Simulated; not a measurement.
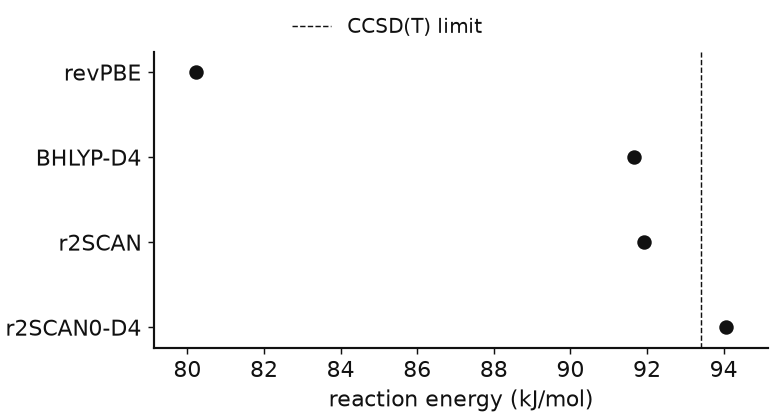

Electronic reaction energy of CH₇PSi (C[SiH2]P) + CH₆OSSi (CS[SiH2]O) → CH₅PS (CSP) + CH₈OSi₂ (C[SiH2][SiH2]O) (SMILES in brackets) at several levels (functionals in def2-TZVPP unless a basis is named), isolated molecules at PBE0-D4 triple-zeta geometries, minima by their frequencies, no zero-point or thermal terms. The line is frozen-core CCSD(T) at the basis limit (MP2 extrapolated from triple and quadruple zeta, plus CCSD(T) less MP2 in a smaller set). No dispersion term is added to revPBE and r2SCAN.

Question: What range do the values span, the line included?

Answer: From 80.2 kJ/mol (revPBE) to 94.1 kJ/mol (r2SCAN0-D4).

Question: What do zero-point energy and temperature add?

Answer: Zero-point change −1.8 kJ/mol; at 298.15 K and 1 bar the CCSD(T) limit plus thermal terms gives an enthalpy of reaction of 92.6 and a free energy of 89.0 kJ/mol (harmonic PBE0-D4 modes, ideal gas).

Caveats: one conformer of each flexible molecule.
